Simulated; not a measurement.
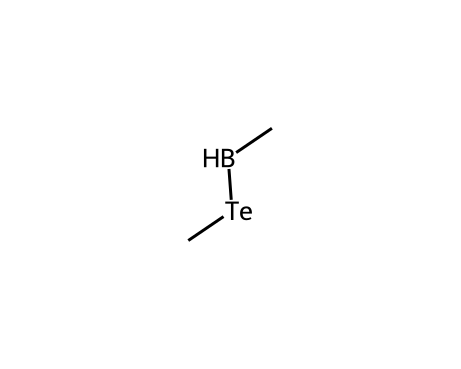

2D structure.

> Give its SMILES.

CB[Te]C

> Give the formula, hydrogens included.

C2H7BTe.

> An optimisation with PBE0-D4/def2-TZVP gave a structure of which point group?

Cs. Other conformers may differ.

More results for the same structure follow; atom numbers are the same in all pictures, views and colours differ. Computed geometry: PBE0-D4/def2-TZVP optimisation. No frequency run is at hand to confirm it as a minimum.

Geometry

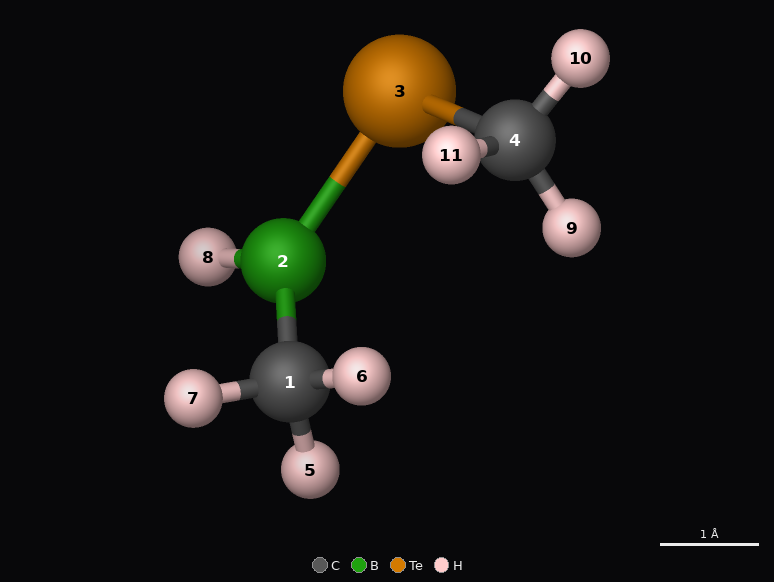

Atoms carry their numbers in the input. No frequency run is at hand to confirm it as a minimum.

Give the bond lengths.

```csv
bond,length (Å),order
C1–B2,1.557,single
C1–H5,1.097,single
C1–H6,1.091,single
C1–H7,1.097,single
B2–Te3,2.110,single
B2–H8,1.197,single
Te3–C4,2.144,single
C4–H9,1.087,single
C4–H10,1.088,single
C4–H11,1.087,single
```

Dipole moment

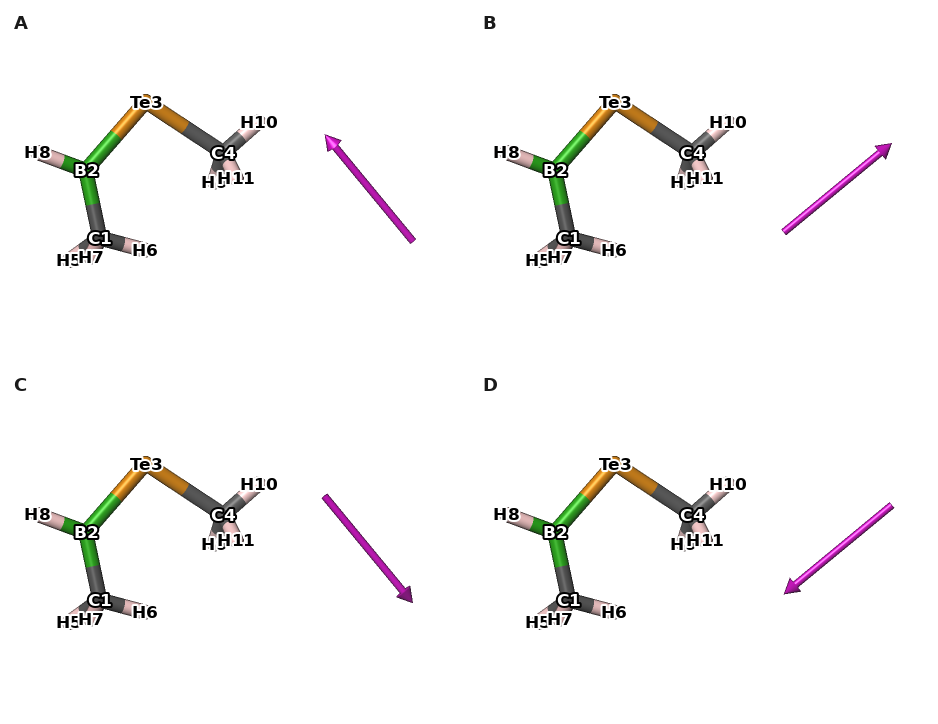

The same molecule four times, each with an arrow. No frequency run is at hand to confirm it as a minimum. Level of theory: RKS ωB97M-V/def2-TZVPP, core potentials on Te.

> Which arrow points along the dipole moment, from the negative to the positive end?

C. The dipole moment is 1.47 D; it points from the side of H8 to the side of H6, H9, H11 (the outermost atoms at the two ends).

Levels of theory compared

No frequency run is at hand to confirm it as a minimum. Program: an electronic-structure code.

Compare HOMO–LUMO gap (eV) at these levels: B3LYP-D4/def2-TZVPP; PBE-D4/def2-TZVPP; PBE0-D4/def2-TZVPP; r2SCAN-D4/def2-TZVPP; ωB97M-V/def2-TZVPP; ωB97X-V/def2-TZVPP.

```json
{"level": "B3LYP-D4/def2-TZVPP", "HOMO–LUMO gap (eV)": "5.12"}
{"level": "PBE-D4/def2-TZVPP", "HOMO–LUMO gap (eV)": "3.70"}
{"level": "PBE0-D4/def2-TZVPP", "HOMO–LUMO gap (eV)": "5.49"}
{"level": "r2SCAN-D4/def2-TZVPP", "HOMO–LUMO gap (eV)": "4.17"}
{"level": "ωB97M-V/def2-TZVPP", "HOMO–LUMO gap (eV)": "9.40"}
{"level": "ωB97X-V/def2-TZVPP", "HOMO–LUMO gap (eV)": "9.67"}
```

Charges

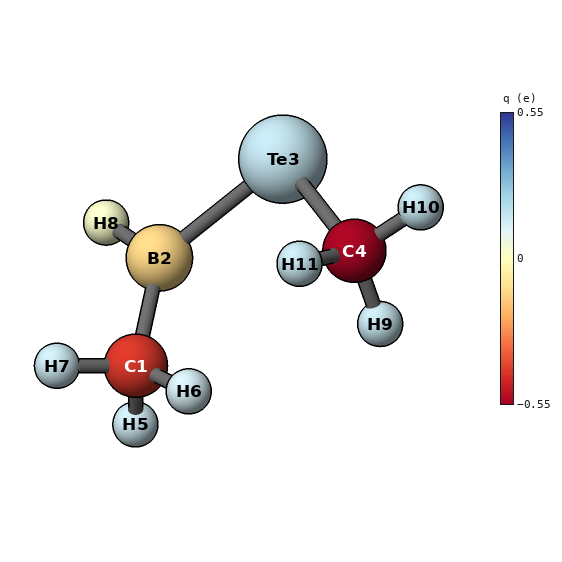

Atoms are coloured by their Mulliken charges. No frequency run is at hand to confirm it as a minimum. Level of theory: RKS PBE0-D4/def2-TZVP, core potentials on Te.

Give the Mulliken charges atom by atom.

| atom | value (e) |
| --- | --- |
| C1 | −0.42 |
| B2 | −0.13 |
| Te3 | 0.16 |
| C4 | −0.53 |
| H5 | 0.14 |
| H6 | 0.13 |
| H7 | 0.14 |
| H8 | 0.02 |
| H9 | 0.16 |
| H10 | 0.16 |
| H11 | 0.16 |

Mulliken values depend strongly on the basis set and can even reverse the polarity of a bond.

Wall-clock times with 11 atoms in the input: PBE-D4/def2-TZVPP single point, 2.4 s; PBE0-D4/def2-TZVPP single point, 2.7 s; B3LYP-D4/def2-TZVPP single point, 4.3 s; r2SCAN-D4/def2-TZVPP single point, 4.5 s; wB97X-V/def2-TZVPP single point, 7.5 s; wB97M-V/def2-TZVPP single point, 11 s; PBE0-D4/def2-TZVP relaxation, 28 s. They ran on 4 threads of Arm Neoverse V1. Launch command: `dft run in.yaml --threads 4 --pin off --events-out ev --progress --plain --max-ram 10444MiB`. Each time covers all that its run computed. The hosts were shared with other jobs. The program was a development build.
